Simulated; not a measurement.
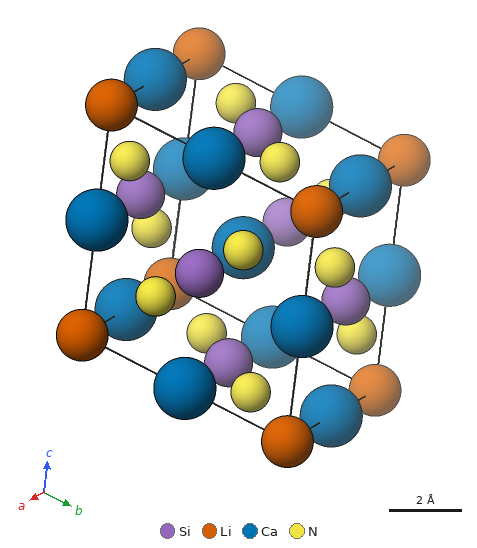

Shown here is a spheres-only view of the crystal, taken slightly off an axis. The simulation cell is outlined; an atom on or near a face, edge or corner is repeated at each equivalent position.

```yaml
crystal:
  lattice:
    - [-3.73551, 3.73551, 3.73551]
    - [3.73551, -3.73551, 3.73551]
    - [3.73551, 3.73551, -3.73551]
  atoms:
    - { symbol: Si, position: [0.00000, 0.50000, 0.50000] }
    - { symbol: Si, position: [0.50000, 0.00000, 0.50000] }
    - { symbol: Si, position: [0.50000, 0.50000, 0.00000] }
    - { symbol: Li, position: [0.00000, 0.00000, 0.00000] }
    - { symbol: Ca, position: [0.50000, 0.50000, 0.50000] }
    - { symbol: Ca, position: [0.50000, 0.00000, 0.00000] }
    - { symbol: Ca, position: [0.00000, 0.00000, 0.50000] }
    - { symbol: Ca, position: [0.00000, 0.50000, 0.00000] }
    - { symbol: N, position: [0.00000, 0.31300, 0.31300] }
    - { symbol: N, position: [0.31300, 0.00000, 0.31300] }
    - { symbol: N, position: [0.00000, 0.68700, 0.68700] }
    - { symbol: N, position: [0.68700, 0.00000, 0.68700] }
    - { symbol: N, position: [0.31300, 0.31300, 0.00000] }
    - { symbol: N, position: [0.68700, 0.68700, 0.00000] }
```

Computed with DFT, PAW plane waves, PBE. Settings: wavefunction cutoff 420 eV, a 7×7×7 mesh of k-points, Fermi-Dirac smearing of 0.1 eV, no spin polarisation. The pressure of the cell is 34 GPa.

What charge does Bader's analysis assign to each element?

Li +0.89 e; Ca +1.48 e; Si +2.52 e; N -2.40 e.

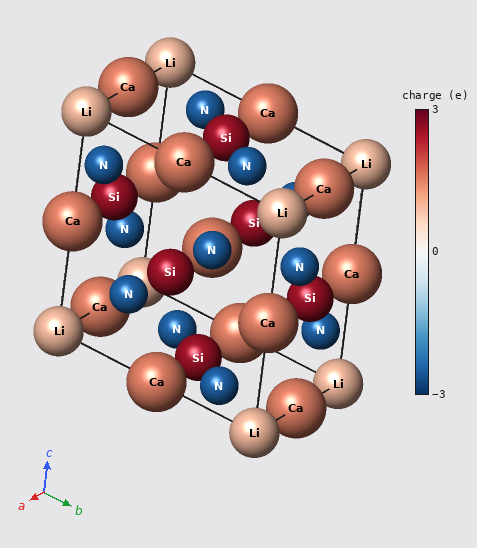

The atoms coloured by those charges.

Shown is a generated cell, made by putting these elements into a known structure type (the compound may or may not exist in this form), as it stood before any relaxation. It was the input of a calculation with the program.

At this level of theory the cell isn't at rest (compressed, at 34 GPa and forces up to 16.7 eV/Å), so its distances can differ from those at equilibrium, the more so the softer the solid.

Time and hardware: the run behind this (14 atoms in its input) took 5.4 min (wall time) on one thread (processor not recorded). The program was a development build.
